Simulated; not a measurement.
## Y on Cu(100): change of the work function

How does Y on the hollow site change the work function of Cu(100) as the layer fills?

Calculated with an electronic-structure code; plane-wave DFT, PBE, built-in PAW.

## 1. Starting point

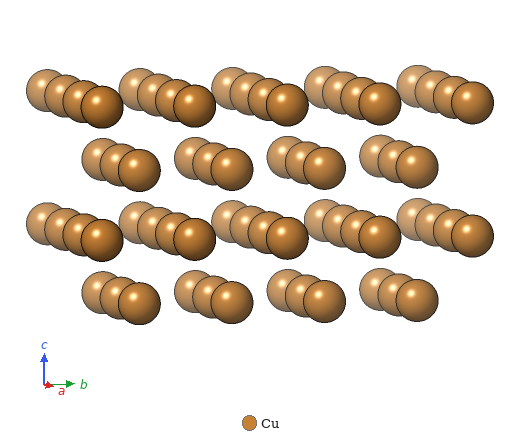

The starting structure, seen from the side, with the c axis up (copper orange). 3×4×1 cells are drawn. Some periodic images of atoms are drawn too.

The cell holds 4 atoms: 4 Cu. Its edges and angles: a = 2.553 Å, b = 2.553 Å, c = 23.415 Å, α = 90.0°, β = 90.0°, γ = 90.0°. Vacuum lies along c.

## 2. The clean slab

The bare slab comes first, as the zero from which every change is counted. The two lowest layers are held at bulk places and the upper ones relax. The dipole correction removes the false field that a one-sided slab makes across the periodic vacuum, so each face gets a flat vacuum level of its own.

Input file input.yaml:

```yaml
crystal:
  lattice:
    - [2.5526554801, 0.0, 0.0]
    - [0.0, 2.5526554801, 0.0]
    - [0.0, 0.0, 23.415]
  atoms:
    - { symbol: Cu, position: [0.5, 0.5, 0.3843689942] }
    - { symbol: Cu, position: [0.0, 0.0, 0.4614563314] }
    - { symbol: Cu, position: [0.5, 0.5, 0.5385436686] }
    - { symbol: Cu, position: [0.0, 0.0, 0.6156310058] }
kpoints:
  mp_grid: { grid: [12, 12, 1] }
hamiltonian:
  xc: pbe
scf:
  occupations: { method: fermi_dirac, width: 0.1 }
  convergence: { dr2_threshold: 1.0e-08 }
efield:
  axis: 3
  dipole_correction: true
  ramp_position: 0.97
  ramp_width: 0.06
relax:
  f_tol: 0.02
  max_steps: 60
  constraints: [{ sites: [0, 1] }]
output:
  write_potential: true
  write_density: true
  volumetric_format: npy
```

On the command line:

```bash
$ dft run input.yaml --threads 4 --pin off --max-ram 16384MiB --backend cpu --events-out ev --progress --plain --runs-dir out
```

Numbers of over 12 decimals in the logs are rounded to 6 here.

Output:

```text
Engine: dft, aarch64-unknown-linux-gnu
Pseudopotentials: kind: paw
Pseudopotential: Cu, paw, valence charge 19, recommended cutoff 420 eV (normal), Cu.paw
Functional definition: PBE
  parameter kappa = 0.804
  parameter beta = 0.066725
  exchange = pbe_x(kappa = kappa, mu = beta*pi^2/3)
  correlation = pbe_c(beta = beta)
Crystal: 4 atoms, lattice volume = 152.573 Å³
Basis set: ecut = 420 eV, 3011 PW (Γ), exchange–correlation on 36×36×320 points (8 copies of the dense FFT grid, shifted against one another)
Bands: 46, of which v1, the nominal top of the filled ones, is band 38 counted from 1 (37 counted from 0)
Symmetry: 8 space group operations
k-points: 28 of 144
Non-local potential: Cu, projectors of the file, l = 0: 3, l = 1: 2, l = 2: 3, l = 3: 1
PAW form: soft (Blöchl's): semilocal exchange-correlation on the pseudo side does not see the compensation charge
PAW one-centre angular grid: Cu, 590 points (default); XC on 64 Gauss nodes
Initial density: superposition of atomic densities (neutral atoms: chi_scale 0, normalization atom), corrected by the library's trained network
Initial wavefunctions: pseudopotential atomic-orbital guess
Functional: x = pbe(κ = 0.804, μ = 0.219515), c = pbe(β = 0.066725)
SCF iter   1: F=—  HF=-26499.487320 eV  |F-HF|=—  |Δ(HF+E_count)|=         —  Δρ=1.44e-3  dr2=1.11e-2  ethr=1.77e-3  p=-0.000 e·Å  D=-7.17e-15 V/Å  ΔV_dip=0.00 eV  dr2_dipole=9.36e-9  V_vac-E_F(+/−)=4.49/4.49 eV  ⟨swp⟩=8.7  Hψ=5648  notcnv=0  defer=4
efield: sawtooth ramp at fractional position 0.9700 (set: `efield.ramp_position`, or a place that a band, a saddle search or an elastic batch's reference lends), width 0.0600; the density the first Hamiltonian is built on has a dipole p = -0.000 e·Å; the dipole correction subtracts the counter field D = -7.17e-15 V/Å, which shifts the + side's vacuum level by +0.00 eV against the − side's; the planar-averaged density in the ramp window peaks in size at 3.2e-5 e/Å³
preconditioner: auto → LDOS  [metal: Δε(μ)=0.060 eV  Ē_g=8.062 eV  σ=0.100 eV  W_gap=0.15  n_scr=18 (ndim 8)  ℏωp=19.9 eV  f_vac=0.639  D(μ)=1.29/eV (n_scr^D=8)  β→1.0]
SCF iter   2: F=—  HF=-26499.492234 eV  |F-HF|=—  |Δ(HF+E_count)|=   4.91e-3  Δρ=1.83e-3  dr2=4.23e-3  ethr=1.46e-5  p=-0.000 e·Å  D=-6.15e-6 V/Å  ΔV_dip=0.00 eV  dr2_dipole=8.99e-8  V_vac-E_F(+/−)=4.58/4.58 eV  ⟨swp⟩=2.9  Hψ=2867  notcnv=0  defer=39
SCF iter   3: F=—  HF=-26499.491934 eV  |F-HF|=—  |Δ(HF+E_count)|=   3.00e-4  Δρ=1.46e-3  dr2=1.64e-3  ethr=5.57e-6  p=-0.000 e·Å  D=-3.99e-5 V/Å  ΔV_dip=0.00 eV  dr2_dipole=2.09e-7  V_vac-E_F(+/−)=4.57/4.57 eV  ⟨swp⟩=2.5  Hψ=2210  notcnv=0  defer=39
SCF iter   4: F=—  HF=-26499.491508 eV  |F-HF|=—  |Δ(HF+E_count)|=   4.25e-4  Δρ=1.91e-4  dr2=1.24e-4  ethr=2.16e-6  p=0.000 e·Å  D=2.29e-5 V/Å  ΔV_dip=-0.00 eV  dr2_dipole=3.76e-9  V_vac-E_F(+/−)=4.57/4.57 eV  ⟨swp⟩=2.0  Hψ=1832  notcnv=0  defer=39
SCF iter   5: F=—  HF=-26499.491515 eV  |F-HF|=—  |Δ(HF+E_count)|=   6.70e-6  Δρ=1.10e-4  dr2=2.44e-5  ethr=1.63e-7  p=-0.000 e·Å  D=-1.13e-5 V/Å  ΔV_dip=0.00 eV  dr2_dipole=1.49e-9  V_vac-E_F(+/−)=4.58/4.58 eV  ⟨swp⟩=2.1  Hψ=1761  notcnv=0  defer=39
SCF iter   6: F=—  HF=-26499.491522 eV  |F-HF|=—  |Δ(HF+E_count)|=   7.00e-6  Δρ=1.05e-4  dr2=1.04e-5  ethr=3.21e-8  p=0.000 e·Å  D=2.18e-5 V/Å  ΔV_dip=-0.00 eV  dr2_dipole=1.22e-8  V_vac-E_F(+/−)=4.58/4.58 eV  ⟨swp⟩=2.0  Hψ=1843  notcnv=0  defer=39
SCF iter   7: F=—  HF=-26499.491515 eV  |F-HF|=—  |Δ(HF+E_count)|=   7.04e-6  Δρ=2.78e-5  dr2=8.10e-7  ethr=1.37e-8  p=0.000 e·Å  D=4.93e-6 V/Å  ΔV_dip=-0.00 eV  dr2_dipole=2.35e-11  V_vac-E_F(+/−)=4.58/4.58 eV  ⟨swp⟩=2.1  Hψ=1733  notcnv=0  defer=39
SCF iter   8: F=—  HF=-26499.491526 eV  |F-HF|=—  |Δ(HF+E_count)|=   1.13e-5  Δρ=2.01e-5  dr2=4.10e-7  ethr=1.07e-9  p=0.000 e·Å  D=3.53e-6 V/Å  ΔV_dip=-0.00 eV  dr2_dipole=2.39e-9  V_vac-E_F(+/−)=4.58/4.58 eV  ⟨swp⟩=2.0  Hψ=1851  notcnv=0  defer=39
SCF iter   9: F=—  HF=-26499.491526 eV  |F-HF|=—  |Δ(HF+E_count)|=   1.27e-7  Δρ=8.58e-6  dr2=8.09e-8  ethr=5.39e-10  p=0.000 e·Å  D=5.33e-7 V/Å  ΔV_dip=-0.00 eV  dr2_dipole=3.71e-10  V_vac-E_F(+/−)=4.58/4.58 eV  ⟨swp⟩=2.0  Hψ=1812  notcnv=0  defer=39
SCF iter  10: F=-26499.491526 eV  HF=-26499.491526 eV  |F-HF|=5.55e-8  |Δ(HF+E_count)|=   3.77e-8  Δρ=1.16e-6  dr2=1.64e-9  ethr=1.32e-11  p=0.000 e·Å  D=2.47e-7 V/Å  ΔV_dip=-0.00 eV  dr2_dipole=7.83e-12  V_vac-E_F(+/−)=4.58/4.58 eV  ⟨swp⟩=8.1  Hψ=9194  notcnv=0
SCF 1 converged in 10 iterations: F = -26499.491526 eV  dr2 = 1.64e-9
  greatest PAW one-centre occupation: 1.000 electrons in one spin orbital (limit 2), on the Cu atom at site 3 (counted from 0), in its partial waves of l = 0
relax step   1: F+E_penalty+E_count = -26499.49152650 eV  Δ(F+E_penalty+E_count) = +0.000e0 eV  max|allowed force component| = 2.181e-1 eV/Å  Δτ_max = 0.0000 Å  (10 SCF iters, accepted)
Initial density: handed on by an earlier stage of this run
Initial wavefunctions: those handed on with the density
iter 1 solved again at ethr=4.94e-7 eV; its pass at ethr=3.10e-3 eV (dr2=3.76e-4 eV) is discarded
SCF iter   1: F=—  HF=-26499.493642 eV  |F-HF|=—  |Δ(HF+E_count)|=         —  Δρ=7.18e-4  dr2=3.81e-4  ethr=4.94e-7  p=0.000 e·Å  D=6.55e-7 V/Å  ΔV_dip=-0.00 eV  dr2_dipole=5.33e-7  V_vac-E_F(+/−)=4.58/4.58 eV  ⟨swp⟩=2.8  Hψ=4247  notcnv=0  defer=52
efield: sawtooth ramp at fractional position 0.9700 (set: `efield.ramp_position`, or a place that a band, a saddle search or an elastic batch's reference lends), width 0.0600; the density the first Hamiltonian is built on has a dipole p = 0.000 e·Å; the dipole correction subtracts the counter field D = 6.55e-7 V/Å, which shifts the + side's vacuum level by -0.00 eV against the − side's; the planar-averaged density in the ramp window peaks in size at 2.3e-5 e/Å³
preconditioner: auto → LDOS  [metal: Δε(μ)=0.090 eV  Ē_g=8.129 eV  σ=0.100 eV  W_gap=0.22  n_scr=18 (ndim 8)  ℏωp=19.9 eV  f_vac=0.638  D(μ)=1.28/eV (n_scr^D=8)  β→1.0]
SCF iter   2: F=—  HF=-26499.493463 eV  |F-HF|=—  |Δ(HF+E_count)|=   1.80e-4  Δρ=1.93e-4  dr2=8.92e-5  ethr=4.94e-7  p=0.000 e·Å  D=2.69e-4 V/Å  ΔV_dip=-0.01 eV  dr2_dipole=1.27e-5  V_vac-E_F(+/−)=4.58/4.58 eV  ⟨swp⟩=2.1  Hψ=2198  notcnv=0  defer=52
SCF iter   3: F=—  HF=-26499.493458 eV  |F-HF|=—  |Δ(HF+E_count)|=   4.73e-6  Δρ=1.84e-4  dr2=3.53e-5  ethr=1.17e-7  p=0.000 e·Å  D=1.03e-4 V/Å  ΔV_dip=-0.00 eV  dr2_dipole=5.88e-7  V_vac-E_F(+/−)=4.58/4.58 eV  ⟨swp⟩=2.0  Hψ=1859  notcnv=0  defer=52
SCF iter   4: F=—  HF=-26499.493455 eV  |F-HF|=—  |Δ(HF+E_count)|=   2.82e-6  Δρ=9.12e-5  dr2=8.65e-6  ethr=4.64e-8  p=0.000 e·Å  D=1.63e-4 V/Å  ΔV_dip=-0.00 eV  dr2_dipole=1.04e-7  V_vac-E_F(+/−)=4.58/4.58 eV  ⟨swp⟩=2.0  Hψ=1849  notcnv=0  defer=52
SCF iter   5: F=—  HF=-26499.493458 eV  |F-HF|=—  |Δ(HF+E_count)|=   3.12e-6  Δρ=2.20e-5  dr2=5.03e-7  ethr=1.14e-8  p=0.000 e·Å  D=1.56e-4 V/Å  ΔV_dip=-0.00 eV  dr2_dipole=1.16e-8  V_vac-E_F(+/−)=4.58/4.58 eV  ⟨swp⟩=2.0  Hψ=1786  notcnv=0  defer=52
SCF iter   6: F=—  HF=-26499.493458 eV  |F-HF|=—  |Δ(HF+E_count)|=   2.31e-7  Δρ=1.23e-5  dr2=1.50e-7  ethr=6.62e-10  p=0.000 e·Å  D=1.63e-4 V/Å  ΔV_dip=-0.00 eV  dr2_dipole=2.72e-9  V_vac-E_F(+/−)=4.58/4.58 eV  ⟨swp⟩=2.0  Hψ=1850  notcnv=0  defer=52
SCF iter   7: F=-26499.493458 eV  HF=-26499.493458 eV  |F-HF|=7.91e-9  |Δ(HF+E_count)|=   8.22e-8  Δρ=2.24e-6  dr2=5.36e-9  ethr=1.32e-11  p=0.000 e·Å  D=1.65e-4 V/Å  ΔV_dip=-0.00 eV  dr2_dipole=5.96e-12  V_vac-E_F(+/−)=4.58/4.58 eV  ⟨swp⟩=8.1  Hψ=9402  notcnv=0
SCF 2 converged in 7 iterations: F = -26499.493458 eV  dr2 = 5.36e-9
  greatest PAW one-centre occupation: 1.000 electrons in one spin orbital (limit 2), on the Cu atom at site 0 (counted from 0), in its partial waves of l = 0
relax step   2: F+E_penalty+E_count = -26499.49345845 eV  Δ(F+E_penalty+E_count) = -1.932e-3 eV  max|allowed force component| = 1.395e-1 eV/Å  Δτ_max = 0.0117 Å  (7 SCF iters, accepted)
SCF iter   1: F=—  HF=-26499.495296 eV  |F-HF|=—  |Δ(HF+E_count)|=         —  Δρ=1.19e-3  dr2=9.92e-4  ethr=1.36e-5  p=0.000 e·Å  D=1.65e-4 V/Å  ΔV_dip=-0.00 eV  dr2_dipole=3.18e-9  V_vac-E_F(+/−)=4.58/4.58 eV  ⟨swp⟩=3.2  Hψ=3121  notcnv=0  defer=52
efield: sawtooth ramp at fractional position 0.9700 (set: `efield.ramp_position`, or a place that a band, a saddle search or an elastic batch's reference lends), width 0.0600; the density the first Hamiltonian is built on has a dipole p = 0.000 e·Å; the dipole correction subtracts the counter field D = 1.65e-4 V/Å, which shifts the + side's vacuum level by -0.00 eV against the − side's; the planar-averaged density in the ramp window peaks in size at 2.2e-5 e/Å³
preconditioner: auto → LDOS  [metal: Δε(μ)=0.088 eV  Ē_g=8.129 eV  σ=0.100 eV  W_gap=0.21  n_scr=18 (ndim 8)  ℏωp=19.9 eV  f_vac=0.638  D(μ)=1.29/eV (n_scr^D=8)  β→1.0]
SCF iter   2: F=—  HF=-26499.494825 eV  |F-HF|=—  |Δ(HF+E_count)|=   4.71e-4  Δρ=3.85e-4  dr2=2.55e-4  ethr=1.31e-6  p=0.000 e·Å  D=5.86e-4 V/Å  ΔV_dip=-0.01 eV  dr2_dipole=3.47e-5  V_vac-E_F(+/−)=4.57/4.58 eV  ⟨swp⟩=2.0  Hψ=2546  notcnv=0  defer=52
SCF iter   3: F=—  HF=-26499.494799 eV  |F-HF|=—  |Δ(HF+E_count)|=   2.58e-5  Δρ=4.05e-4  dr2=1.71e-4  ethr=3.36e-7  p=0.000 e·Å  D=4.58e-4 V/Å  ΔV_dip=-0.01 eV  dr2_dipole=3.20e-6  V_vac-E_F(+/−)=4.57/4.58 eV  ⟨swp⟩=2.2  Hψ=2080  notcnv=0  defer=52
SCF iter   4: F=—  HF=-26499.494776 eV  |F-HF|=—  |Δ(HF+E_count)|=   2.40e-5  Δρ=6.85e-5  dr2=6.36e-6  ethr=2.25e-7  p=0.000 e·Å  D=4.56e-4 V/Å  ΔV_dip=-0.01 eV  dr2_dipole=2.49e-7  V_vac-E_F(+/−)=4.57/4.58 eV  ⟨swp⟩=2.0  Hψ=1803  notcnv=0  defer=52
SCF iter   5: F=—  HF=-26499.494796 eV  |F-HF|=—  |Δ(HF+E_count)|=   2.04e-5  Δρ=2.59e-5  dr2=9.69e-7  ethr=8.37e-9  p=0.000 e·Å  D=4.76e-4 V/Å  ΔV_dip=-0.01 eV  dr2_dipole=9.11e-8  V_vac-E_F(+/−)=4.57/4.58 eV  ⟨swp⟩=2.9  Hψ=1992  notcnv=0  defer=52
SCF iter   6: F=—  HF=-26499.494796 eV  |F-HF|=—  |Δ(HF+E_count)|=   1.95e-7  Δρ=7.49e-6  dr2=6.43e-8  ethr=1.27e-9  p=0.000 e·Å  D=4.75e-4 V/Å  ΔV_dip=-0.01 eV  dr2_dipole=4.70e-9  V_vac-E_F(+/−)=4.57/4.58 eV  ⟨swp⟩=2.0  Hψ=1717  notcnv=0  defer=52
SCF iter   7: F=—  HF=-26499.494796 eV  |F-HF|=—  |Δ(HF+E_count)|=   2.25e-7  Δρ=3.81e-6  dr2=1.47e-8  ethr=1.32e-11  p=0.000 e·Å  D=4.89e-4 V/Å  ΔV_dip=-0.01 eV  dr2_dipole=1.12e-10  V_vac-E_F(+/−)=4.57/4.58 eV  ⟨swp⟩=9.8  Hψ=9018  notcnv=0
SCF iter   8: F=—  HF=-26499.494796 eV  |F-HF|=—  |Δ(HF+E_count)|=   7.59e-8  Δρ=3.61e-6  dr2=1.52e-8  ethr=1.32e-11  p=0.000 e·Å  D=4.94e-4 V/Å  ΔV_dip=-0.01 eV  dr2_dipole=3.72e-10  V_vac-E_F(+/−)=4.57/4.58 eV  ⟨swp⟩=9.1  Hψ=8386  notcnv=0
SCF iter   9: F=-26499.494796 eV  HF=-26499.494796 eV  |F-HF|=1.08e-9  |Δ(HF+E_count)|=   1.26e-8  Δρ=1.23e-6  dr2=2.58e-9  ethr=1.32e-11  p=0.000 e·Å  D=4.96e-4 V/Å  ΔV_dip=-0.01 eV  dr2_dipole=1.01e-10  V_vac-E_F(+/−)=4.57/4.58 eV  ⟨swp⟩=6.8  Hψ=8438  notcnv=0
SCF 3 converged in 9 iterations: F = -26499.494796 eV  dr2 = 2.58e-9
relax step   3: F+E_penalty+E_count = -26499.49479638 eV  Δ(F+E_penalty+E_count) = -1.338e-3 eV  max|allowed force component| = 2.096e-3 eV/Å  Δτ_max = 0.0196 Å  (9 SCF iters, accepted)
NSCF: frozen V_eff on 28 k-points
the band table was solved once a step of the walk had ended and its energy, with any forces and stress, was formed, with the checks that follow a solve (6803 applications of the Hamiltonian). They found nothing against the state; the energy, forces and stress were not computed again (output.eigenvalues in the input reference)
WARN: The output density's exchange-correlation potential varies sharply where the density is thin. Do not read a vacuum level from v_tot or v_xc, or from such a field of the output density. On a cell that repeats whose density bears no net charge and no dipole along the vacuum's axis use v_es (v_loc + v_h of the components); under efield.dipole_correction with no amplitude use v_es + v_field, which holds any externa [...]
SCF converged after 9 iterations
Free energy (F): -26499.494796 eV
Harris-Foulkes:  -26499.494796 eV  (|F-HF|=1.08e-9)
Internal energy: -26499.450325 eV  (E = F + TS)
E sigma→0 (E₀):  -26499.472561 eV
Entropy (-TS):   -0.044472 eV (-11.118 meV/atom)
Fermi energy:    2.077824 eV
Dipole field:    D = 0.000480 V/Å  (p = 0.000405 e·Å, saw-weighted, corrected)
Work function:   Φ+ = 4.5707 eV   Φ− = 4.5819 eV
Levels:          The Fermi level and band energies are counted from a zero that moves with the ramp; work functions are not
--- Per-component energies (eV) ---
  E_band       = -2536.166481
  E_kinetic    = 1198.309528
  E_local      = -168854.316736  (includes V_loc(G=0)·N_el)
  E_nonlocal   = 1567.140432
  E_hartree    = 82915.850747
  E_xc         = -355.051919
  E_vxc        = -457.887175  (∫ρ·V_xc dr)
  E_paw        = -6658.907342  (= ΣΔE_a)
  E_vpaw       = -1821.114881  (= ΣTr[D̂ρ^β])
  E_aug_tail   = 0.001125  (compensation charges beyond the density's cutoff)
  E_efield     = 0.000000  (sawtooth field / dipole correction)
  E_vefield    = -0.000313  (∫n·V_field dr)
  E_ewald      = 63687.523840
  E_smearing   = -0.044472  (= −TS)
  E_closure    = -0.000000  (closes the sum)
  Σ components = -26499.494796   (vs F -26499.494796, Δ=0.00e0)
--- Forces (eV/Å), atoms counted from 1 ---
  atom   1  Cu     0.00000000     0.00000000     0.10441413
  atom   2  Cu    -0.00000000     0.00000000    -0.10661282
  atom   3  Cu     0.00000000     0.00000000     0.00010979
  atom   4  Cu     0.00000000     0.00000000     0.00209603
  max |Σ_I F_I| component: 7.12e-6 eV/Å
--- Band table (eV; the first three rows and the last of 28) ---
  k-point 0: bands = [... 34 lower, 0.3997, 0.6183, 0.6474, 0.6474, 0.6479, 1.6164, 3.1949, 6.4525, ... 4 higher]
  k-point 1: bands = [... 34 lower, 0.4671, 0.5052, 0.5494, 0.6055, 0.6780, 1.9009, 3.5303, 6.6065, ... 4 higher]
  k-point 2: bands = [... 34 lower, 0.4625, 0.4862, 0.5546, 0.6159, 0.6727, 2.5350, 4.3478, 7.0666, ... 4 higher]
  k-point 27: bands = [... 34 lower, 1.0039, 1.0231, 4.5597, 4.5597, 6.7457, 6.7457, 9.5125, 9.5174, ... 4 higher]
--- Relaxed structure (3 steps of the walk, 3 accepted, 0 SCFs on fresh bases) ---
  F+E_penalty+E_count = -26499.49479638 eV   max|allowed force component| = 2.096e-3 eV/Å
  atoms:
    - { symbol: Cu, position: [0.5, 0.5, 0.384369] }
    - { symbol: Cu, position: [0.0, 0.0, 0.461456] }
    - { symbol: Cu, position: [0.5, 0.5, 0.539882] }
    - { symbol: Cu, position: [0, 0.0, 0.615758] }
```

Run time: 21 s. Hardware: 4 threads of Arm Neoverse V1, shared host; peak memory 0.5 GiB; 80 s of CPU time.

The steps of the relaxation:

| step | energy less that of the first step (eV) | largest force component (eV/Å) |
| --- | --- | --- |
| 1 | 0.0000 | 0.2181 |
| 2 | -0.0019 | 0.1395 |
| 3 | -0.0033 | 0.0021 |

The run keeps the 8 symmetry operations that it works with, so distortions that break them were not tested.

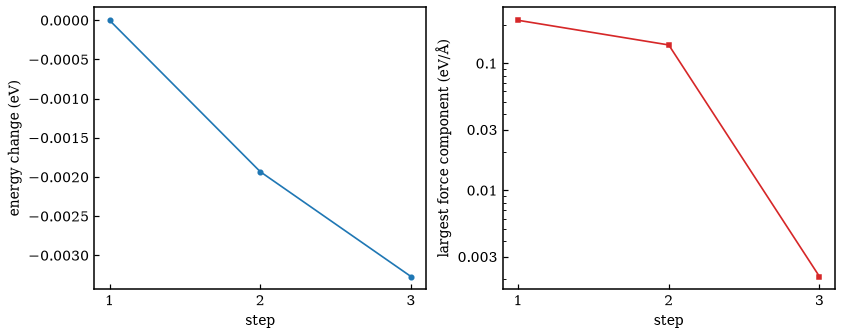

Energy and largest force along the relaxation.

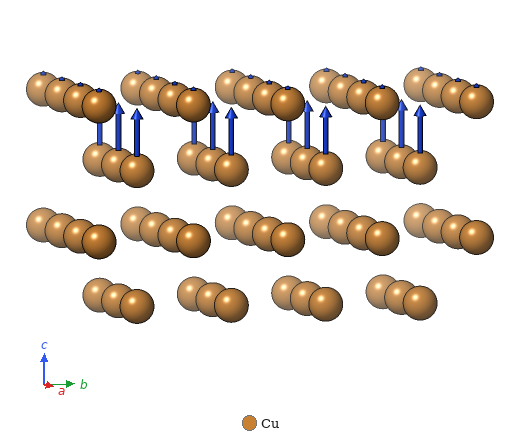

Displacements in the relaxation, exaggerated; the longest in the cell stands for 0.03 Å. 3×4×1 cells are drawn. Some periodic images of atoms are drawn too.

The atoms that moved most (Å):

| atom | dx | dy | dz | length |
| --- | --- | --- | --- | --- |
| Cu3 | 0.000 | 0.000 | 0.031 | 0.031 |

This step gave:

| Property | Result |
| --- | --- |
| energy at zero smearing | -26499.4726 eV |
| work function, upper face | 4.571 eV |
| dipole along the normal | 4.05e-4 e·Å |

Running mean over 1.805 Å of the planar mean; the ramp of the sawtooth is left out. The electron's electrostatic potential energy less the Fermi level by z:

| z (Å) | electron's electrostatic potential energy less the Fermi level (eV) |
| --- | --- |
| 4 | 4.58 |
| 6 | 4.54 |
| 8 | -1.44 |
| 10 | -8.72 |
| 12 | -8.55 |
| 14 | -8.80 |
| 16 | 3.08 |
| 18 | 4.56 |
| 20 | 4.57 |

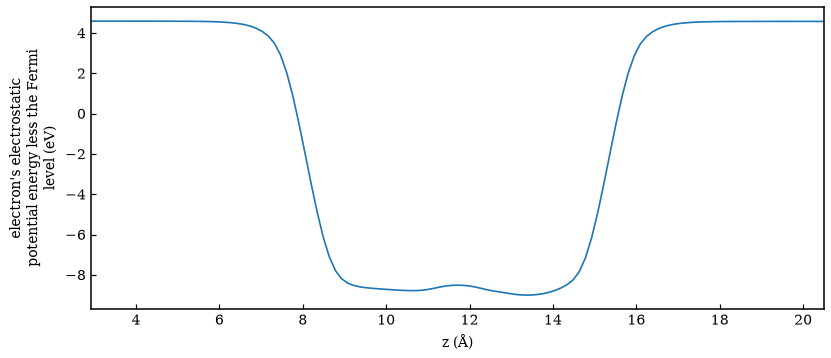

Electron's electrostatic potential energy less the Fermi level, plotted against z.

The relaxation took 3 steps and lowered the energy by 0.0033 eV; the largest force on the free atoms ends at 0.0021 eV/Å.

The work function of the upper face is 4.57 eV.

(Continued in part 2 of 4.)

[Logs are printed without paths, hosts, clocks, repeated set-up lines and the standing remarks that a program may print on its own settings, such as how far it seeks lower states.]

[Hosts, paths, dates, database ids (printed as entryN), source tags and the programs' standing remarks are cut or masked in the printed files.]

[Maps of the electrostatic potential energy from the program leave out the sawtooth potential of an applied field or a dipole correction, so their vacuum need not be flat; planar profiles and work functions include it.]
